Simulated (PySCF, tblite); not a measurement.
# C6H5BCl2: geometry, infrared bands and NMR shifts

Wanted: the infrared bands and NMR shifts of C6H5BCl2 (`C#C[C@]1(B(Cl)Cl)C=C1C`), by calculation.

The runs use tblite 0.8.0 and PySCF 2.14.0, with density-fitted response routines of our own; the level of theory stands in each step. All values are computed, except where a source is named. Atoms are numbered from 0 throughout.

**1. Starting geometry**

14 atoms, charge 0, multiplicity 1; geometry from: force field or distance geometry start.

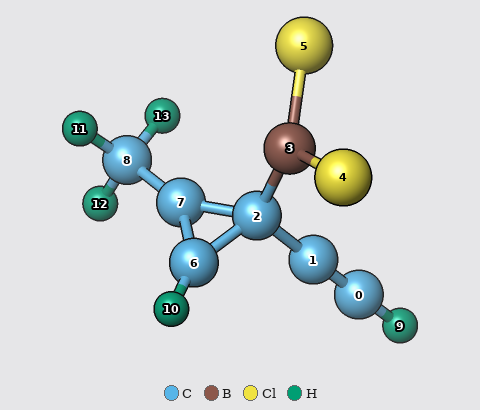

As it starts; carbon blue, boron brown, chlorine yellow, hydrogen teal, atoms numbered; sticks join atoms by distance.

**2. Geometry optimisation with GFN2-xTB**

Job settings and geometry (Å):

```
{"job": {"kind": "relax", "xc": "GFN2-xTB", "basis": "xTB"}, "charge": 0, "multiplicity": 1}
C     -2.193800    -1.600200    -0.709400
C     -1.420800    -0.704600    -0.501600
C     -0.453400     0.367000    -0.222900
B     -0.875300     1.587700     0.709200
Cl    -2.007400     2.880700     0.073400
Cl    -0.704600     1.395000     2.542200
C      0.361200     0.699000    -1.313000
C      0.880700    -0.029700    -0.157400
C      1.998100    -0.716900     0.550200
H     -2.896700    -2.377800    -0.894200
H      0.504600     1.147900    -2.284800
H      2.806300     0.011000     0.733900
H      2.368200    -1.547800    -0.063600
H      1.632100    -1.111700     1.515800
```

Started as:

```bash
$ OMP_NUM_THREADS=1 python probes_run.py task.json out
```

The driver reads the jobs from task.json and runs them one after another.

What it wrote:

```text
step      E/eV     max force
  0    -695.63138    7.538
  1    -696.95619    2.158
  2    -697.10764    3.989
  3    -697.27863    1.024
  4    -697.33005    0.868
  5    -697.36573    1.322
  6    -697.36492    2.148
  7    -697.38951    0.324
  8    -697.39439    0.195
  9    -697.39822    0.196
 10    -697.40027    0.177
 11    -697.40333    0.146
 12    -697.40498    0.081
 13    -697.40571    0.055
 14    -697.40600    0.040
 15    -697.40625    0.038
 16    -697.40648    0.037
 17    -697.40671    0.034
 18    -697.40693    0.034
 19    -697.40718    0.049
 20    -697.40744    0.052
 21    -697.40771    0.047
 22    -697.40800    0.042
 23    -697.40835    0.049
 24    -697.40875    0.052
 25    -697.40912    0.050
 26    -697.40943    0.047
 27    -697.40969    0.051
 28    -697.40997    0.060
 29    -697.41024    0.052
 30    -697.41050    0.049
 31    -697.41076    0.048
 32    -697.41103    0.045
 33    -697.41132    0.050
 34    -697.41163    0.062
 35    -697.41201    0.069
 36    -697.41247    0.069
 37    -697.41295    0.054
 38    -697.41335    0.042
 39    -697.41367    0.047
 40    -697.41404    0.070
 41    -697.41450    0.072
 42    -697.41495    0.054
 43    -697.41531    0.050
 44    -697.41558    0.045
 45    -697.41584    0.059
 46    -697.41618    0.053
 47    -697.41663    0.065
 48    -697.41727    0.070
 49    -697.41828    0.129
 50    -697.41989    0.184
 51    -697.42373    0.255
 52    -697.42905    0.322
 53    -697.43409    0.390
 54    -697.43886    0.295
 55    -697.44757    0.207
 56    -697.45725    0.384
 57    -697.46643    0.251
 58    -697.48057    0.354
 59    -697.49737    0.269
 60    -697.50092    0.462
 61    -697.51553    0.235
 62    -697.52968    0.249
 63    -697.55126    0.329
 64    -697.56482    0.232
 65    -697.57533    0.255
 66    -697.57040    0.579
 67    -697.58897    0.308
 68    -697.59485    0.179
 69    -697.60161    0.171
 70    -697.61251    0.202
 71    -697.61737    0.158
 72    -697.62355    0.245
 73    -697.62721    0.180
 74    -697.62967    0.134
 75    -697.63169    0.094
 76    -697.63380    0.101
 77    -697.63505    0.125
 78    -697.63709    0.088
 79    -697.63834    0.093
 80    -697.63962    0.101
 81    -697.64126    0.167
 82    -697.64372    0.226
 83    -697.64600    0.169
 84    -697.64748    0.118
 85    -697.64855    0.080
 86    -697.64983    0.133
 87    -697.65132    0.173
 88    -697.65258    0.101
 89    -697.65303    0.051
 90    -697.65344    0.073
 91    -697.65412    0.112
 92    -697.65504    0.108
 93    -697.65585    0.053
 94    -697.65629    0.040
 95    -697.65652    0.042
 96    -697.65666    0.040
 97    -697.65680    0.030
 98    -697.65699    0.020
 99    -697.65714    0.018
100    -697.65721    0.015
101    -697.65725    0.015
102    -697.65729    0.014
103    -697.65736    0.024
104    -697.65751    0.034
105    -697.65773    0.041
106    -697.65799    0.040
107    -697.65820    0.069
108    -697.65841    0.051
109    -697.65868    0.051
110    -697.65950    0.048
111    -697.66008    0.090
112    -697.66063    0.116
113    -697.66123    0.067
114    -697.66180    0.099
115    -697.66304    0.065
116    -697.66438    0.121
117    -697.66580    0.181
118    -697.66641    0.146
119    -697.66708    0.059
120    -697.66755    0.065
121    -697.66910    0.107
122    -697.66976    0.072
123    -697.67025    0.057
124    -697.67049    0.038
125    -697.67077    0.056
126    -697.67128    0.075
127    -697.67194    0.094
128    -697.67273    0.075
129    -697.67343    0.072
130    -697.67409    0.082
131    -697.67466    0.128
132    -697.67578    0.120
133    -697.67703    0.104
134    -697.67801    0.105
135    -697.67809    0.125
136    -697.67910    0.052
137    -697.67939    0.054
138    -697.67973    0.039
139    -697.67981    0.023
140    -697.67987    0.022
141    -697.67989    0.017
142    -697.67991    0.013
143    -697.67993    0.012
144    -697.67996    0.014
145    -697.68002    0.017
146    -697.68013    0.029
147    -697.68029    0.040
148    -697.68046    0.038
149    -697.68057    0.023
150    -697.68063    0.013
151    -697.68067    0.015
152    -697.68070    0.019
153    -697.68072    0.007
```

Hardware: 1 thread of Intel Xeon at 2.50GHz, shared host.

Relaxation path: (not every step is listed)

```csv
step,energy from step 0 (eV),largest force (eV/Å)
0,0.0000,7.5380
1,-1.3248,2.1583
2,-1.4763,3.9886
3,-1.6472,1.0243
4,-1.6987,0.8677
5,-1.7343,1.3221
6,-1.7335,2.1484
7,-1.7581,0.3238
8,-1.7630,0.1953
22,-1.7766,0.0424
36,-1.7811,0.0690
50,-1.7885,0.1837
64,-1.9334,0.2319
78,-2.0057,0.0875
92,-2.0237,0.1077
106,-2.0266,0.0397
120,-2.0362,0.0647
134,-2.0466,0.1052
148,-2.0491,0.0375
149,-2.0492,0.0231
150,-2.0492,0.0129
151,-2.0493,0.0146
152,-2.0493,0.0188
153,-2.0493,0.0071
```

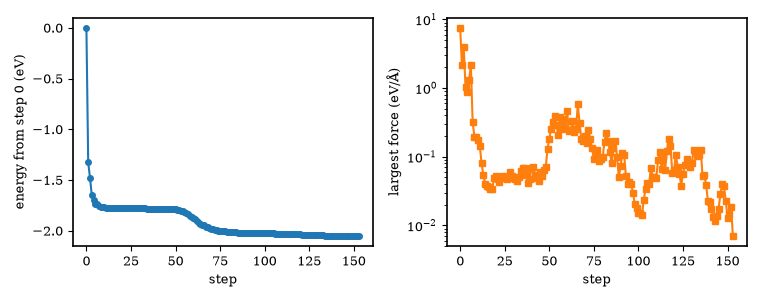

Energy and largest force along the relaxation.

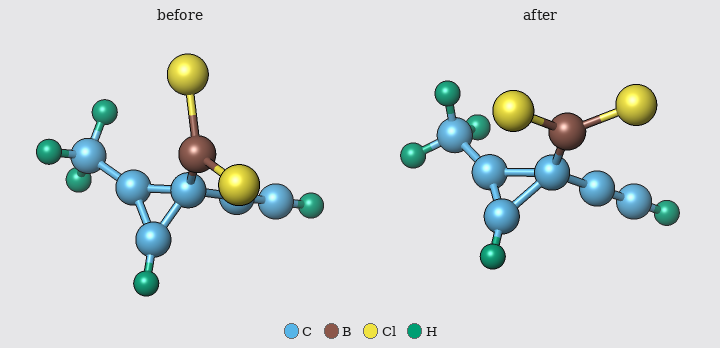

The geometry before (left) and after (right).

Distances of close pairs at the start and the end, largest changes first:

```csv
bond,before (Å),after (Å),change (Å)
C6–C7,1.462,1.286,-0.176
C2–C7,1.393,1.553,+0.159
C2–C6,1.401,1.547,+0.146
B3–Cl5,1.851,1.733,-0.118
B3–Cl4,1.832,1.722,-0.111
C2–B3,1.593,1.549,-0.044
C7–C8,1.490,1.457,-0.034
C1–C2,1.470,1.438,-0.033
```

The next job starts from the end point, and lists it.

**3. Harmonic vibrations with GFN2-xTB**

Job settings and geometry (Å):

```
{"job": {"kind": "ir", "xc": "GFN2-xTB", "basis": "xTB"}, "charge": 0, "multiplicity": 1}
C     -2.128588    -1.487285    -1.093160
C     -1.406910    -0.618035    -0.693944
C     -0.523796     0.406401    -0.206965
B     -1.066385     1.431929     0.819393
Cl    -2.692851     1.382628     1.381730
Cl    -0.009222     2.658793     1.436171
C      0.633773     0.802612    -1.153100
C      0.982284     0.029580    -0.186909
C      1.879110    -0.781437     0.625835
H     -2.771038    -2.238633    -1.443252
H      0.798842     1.380349    -2.025313
H      2.872059    -0.809950     0.181068
H      1.486635    -1.795073     0.706330
H      1.945410    -0.362353     1.629951
```

What it wrote:

```text
mode    cm-1     km/mol
  1      35.8      0.23
  2      78.2      0.87
  3      91.4      0.33
  4     106.7      0.02
  5     119.5      0.05
  6     168.5      1.13
  7     221.4      1.17
  8     277.5      1.21
  9     294.7      1.16
 10     347.2      1.97
 11     400.4      0.15
 12     450.3      3.18
 13     504.6      4.01
 14     513.2     16.33
 15     623.2     23.71
 16     649.0     20.28
 17     670.5     37.14
 18     709.5      2.81
 19     760.1     90.78
 20     831.7     80.79
 21     893.8      3.29
 22     998.7     39.19
 23    1021.7      1.68
 24    1062.7     42.61
 25    1104.7    250.58
 26    1175.4     54.64
 27    1382.0     15.19
 28    1443.0      7.71
 29    1449.8      7.61
 30    1930.6     24.50
 31    2274.6     13.51
 32    3002.9      8.73
 33    3013.7      6.36
 34    3027.0     16.71
 35    3264.4      2.42
 36    3396.8      5.31
```

Hardware: 1 thread of Intel Xeon at 2.50GHz, shared host.

Which atoms move in the most intense modes:

```csv
cm⁻¹,km/mol,atoms
670,37.1,"H9 68 %, C0 11 %"
760,90.8,B3 84 %
832,80.8,"B3 47 %, H10 18 %"
999,39.2,"C8 27 %, C6 26 %, H13 15 %, C7 10 %"
1063,42.6,"H11 39 %, C7 21 %, C8 20 %"
1105,250.6,"C2 67 %, B3 12 %"
1175,54.6,"C2 66 %, B3 17 %"
1931,24.5,"C7 61 %, C6 30 %"
```

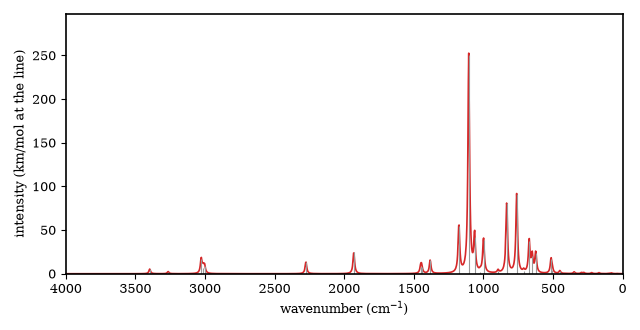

The infrared spectrum from these modes, unscaled. Lines are broadened to a width of 14 cm⁻¹ (Lorentzian).

**4. Shielding tensors: PBE0/pcSseg-1**

The job, as its differences from that of step 3:

```diff
@@ -1,2 +1,2 @@
-{"job": {"kind": "ir", "xc": "GFN2-xTB", "basis": "xTB"}, "charge": 0, "multiplicity": 1}
+{"job": {"kind": "nmr", "xc": "PBE0", "basis": "pcSseg-1"}, "charge": 0, "multiplicity": 1}
 C     -2.128588    -1.487285    -1.093160
```

Level: GIAO PBE0/pcSseg-1 NMR shielding, non-relativistic, gas phase.

What it wrote:

```text
coarse grid: 13952 points
cycle   1  E = -1176.0456947840  dE =  1.512e+00  |g| = 4.272e-01  |ddm| = 3.962e+00
cycle   2  E = -1176.0516988740  dE = -6.004e-03  |g| = 4.157e-01  |ddm| = 1.026e+00
cycle   3  E = -1176.0934152533  dE = -4.172e-02  |g| = 1.004e-01  |ddm| = 5.165e-01
cycle   4  E = -1176.0953501704  dE = -1.935e-03  |g| = 5.636e-02  |ddm| = 1.958e-01
cycle   5  E = -1176.0960814880  dE = -7.313e-04  |g| = 1.599e-02  |ddm| = 5.486e-02
cycle   6  E = -1176.0961428911  dE = -6.140e-05  |g| = 3.339e-03  |ddm| = 2.527e-02
cycle   7  E = -1176.0961454451  dE = -2.554e-06  |g| = 1.267e-03  |ddm| = 4.896e-03
final grid: 128808 points
cycle   8  E = -1176.1472401605  dE = -4.125e-05  |g| = 6.988e-03  |ddm| = 5.628e-02
cycle   9  E = -1176.1472352480  dE =  4.912e-06  |g| = 8.036e-03  |ddm| = 1.886e-02
cycle  10  E = -1176.1472508502  dE = -1.560e-05  |g| = 2.332e-03  |ddm| = 1.073e-02
cycle  11  E = -1176.1472520801  dE = -1.230e-06  |g| = 4.638e-04  |ddm| = 2.348e-03
cycle  12  E = -1176.1472521231  dE = -4.302e-08  |g| = 1.702e-04  |ddm| = 4.968e-04
cycle  13  E = -1176.1472521293  dE = -6.171e-09  |g| = 6.199e-05  |ddm| = 1.771e-04
cycle  14  E = -1176.1472521302  dE = -8.831e-10  |g| = 1.513e-05  |ddm| = 7.490e-05
converged SCF energy = -1176.1472521302

GIAO shielding tensors (ppm)
atom      isotropic    diamagn.    paramagn.     s11        s22        s33       span
  0 C      115.406     258.850    -143.444     42.790     47.960    255.469    212.679
  1 C       94.055     252.961    -158.906     -9.147     -1.560    292.871    302.018
  2 C      163.871     251.007     -87.136    104.901    138.792    247.919    143.018
  3 B       39.882     189.126    -149.244     -7.005     43.331     83.321     90.327
  4 Cl     674.503    1146.396    -471.892    378.788    725.076    919.647    540.860
  5 Cl     715.039    1146.972    -431.933    434.759    748.858    961.498    526.739
  6 C       81.780     253.397    -171.616    -38.097    131.635    151.803    189.900
  7 C       63.463     261.961    -198.499    -66.749    112.360    144.776    211.525
  8 C      175.480     247.251     -71.771    162.261    175.237    188.941     26.680
  9 H       30.366      34.455      -4.089     24.814     25.052     41.233     16.419
 10 H       25.583      33.524      -7.941     23.341     24.835     28.573      5.232
 11 H       29.208      26.422       2.787     24.359     27.020     36.245     11.886
 12 H       29.292      28.701       0.591     24.407     27.918     35.553     11.146
 13 H       29.529      28.171       1.358     24.351     28.866     35.369     11.019
```

It took 75 s on 1 thread of Intel Xeon at 2.50GHz, shared host; peak memory 0.85 GiB.

The references, computed at this level on geometries of the same kind, shield at (ppm): 1H TMS 31.72, 13C TMS 186.9, 11B BF3·OEt2 100.1, 35Cl HCl 950. Their shielding less the atom's gives the shift. The references are single molecules in the gas phase. Atoms listed in one row are averaged.

```csv
atoms,environment,σ (ppm),δ (ppm),δ scaled to CDCl3
C7,fully substituted alkene carbon,63.5,123.5,118.6
C6,alkene CH,81.8,105.1,100.7
C1,alkyne carbon,94.1,92.9,88.7
C0,terminal alkyne carbon,115.4,71.5,67.9
C2,three-membered-ring carbon,163.9,23.1,20.6
C8,allylic methyl carbon,175.5,11.4,9.3
H10,hydrogen on an alkene CH,25.58,6.13,5.89
"H11, H12, H13",hydrogen on an allylic methyl carbon,29.34,2.37,2.34
H9,hydrogen on a terminal alkyne carbon,30.37,1.35,1.38
B3,"boron bonded to C, 2 Cl",39.9,60.2,–
"Cl4, Cl5",chlorine bonded to B,695,255,–
```

The scaled column applies a straight-line fit of computed shieldings to shifts measured in CDCl3, with any fitted terms for Cl, Br or S neighbours (root-mean-square error 0.16 ppm for H, 1.9 ppm for C).

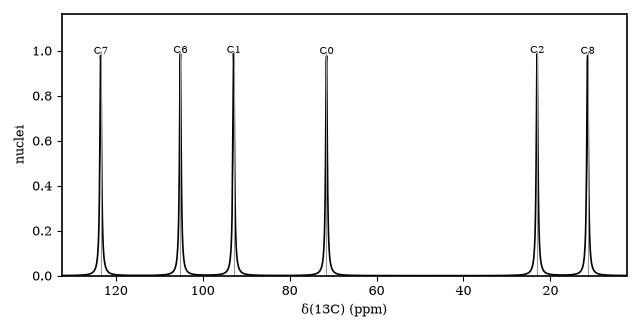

13C lines at the computed shifts, without couplings. Lines are broadened to a width of 0.45 ppm (Lorentzian).

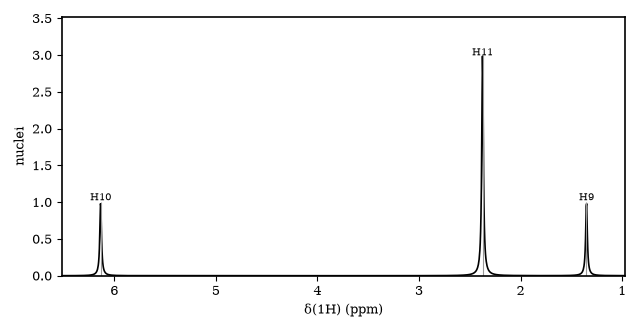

1H lines at the computed shifts, without couplings. Lines are broadened to a width of 0.02 ppm (Lorentzian).

The run also stored atomic charges by several schemes (e):

```csv
atoms,Mulliken,IAO,Hirshfeld,ESP fit
C0,-0.40,-0.26,-0.13,-0.38
C1,0.47,-0.04,-0.07,-0.25
C2,-0.60,-0.15,-0.08,0.50
B3,0.59,0.12,0.15,0.00
"Cl4, Cl5",-0.18,-0.05,-0.06,-0.09
C6,-0.04,-0.14,-0.04,-0.42
C7,-0.04,0.08,0.03,0.20
C8,-0.17,-0.44,-0.09,-0.59
```

Hirshfeld charges:

C0 -0.13; C1 -0.07; C2 -0.08; B3 0.15; Cl4 -0.06; Cl5 -0.07; C6 -0.04; C7 0.03; C8 -0.09; H9 0.09; H10 0.09; H11 0.06; H12 0.06; H13 0.06

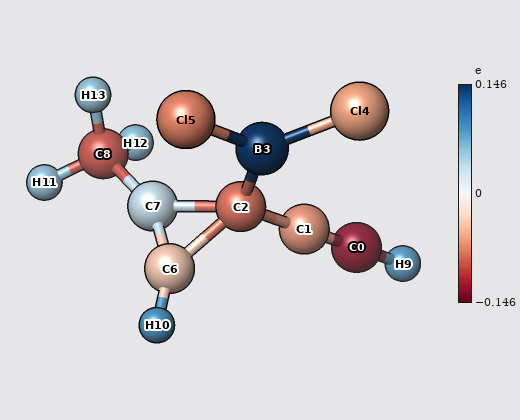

Hirshfeld charges, as colours on the atoms.

Mayer bond orders: C0–C1 2.42, C1–C2 0.99, C2–B3 0.93, B3–Cl4 1.18, B3–Cl5 1.12, C2–C6 0.92, C6–C7 1.67, C7–C8 1.14, C7–C2 0.89.

Ring of atoms C2, C6, C7: NICS(0) -35.7, NICS(1) -7.5, NICS(1)zz -19.1 ppm (means of both faces).

The two faces differ (NICS(1)zz -16.0 and -22.2 ppm).

In rings of three or four atoms NICS is ruled by the nearby σ bonds, so it says little on aromaticity.

**5. Outcome**

| quantity | value |
| --- | --- |
| strongest single infrared mode (GFN2-xTB) | 1105 cm⁻¹, 251 km/mol |
| zero-point energy (GFN2-xTB) | 54.7 kcal/mol |
| 13C shifts against TMS (PBE0/pcSseg-1) | 123.5, 105.1, 92.9, 71.5, 23.1, 11.4 ppm |
| 1H shifts against TMS (PBE0/pcSseg-1, means over atoms taken as alike) | 6.13, 2.37, 1.35 ppm |
| 11B shifts against BF3·OEt2 (PBE0/pcSseg-1) | 60.2 ppm |
| 35Cl shifts against HCl (PBE0/pcSseg-1, means over atoms taken as alike) | 255 ppm |

**Reading.** The optimisation took 153 steps and gained 2.049 eV; among the close pairs (by a distance rule), C6–C7 changed most, from 1.462 to 1.286 Å. All 36 modes are real, so the xTB geometry is a minimum. The strongest single mode, at 1105 cm⁻¹, moves mainly C2. GFN2-xTB is a fitted tight-binding method: band positions and strengths are rough. Its intensities can rank the bands wrongly. The most deshielded hydrogen is H10 (hydrogen on an alkene CH), at 6.13 ppm: olefinic region. At PBE0/pcSseg-1: The widest tensor belongs to Cl4, Cl5: span 534 ppm, with a paramagnetic part of -452 ppm.
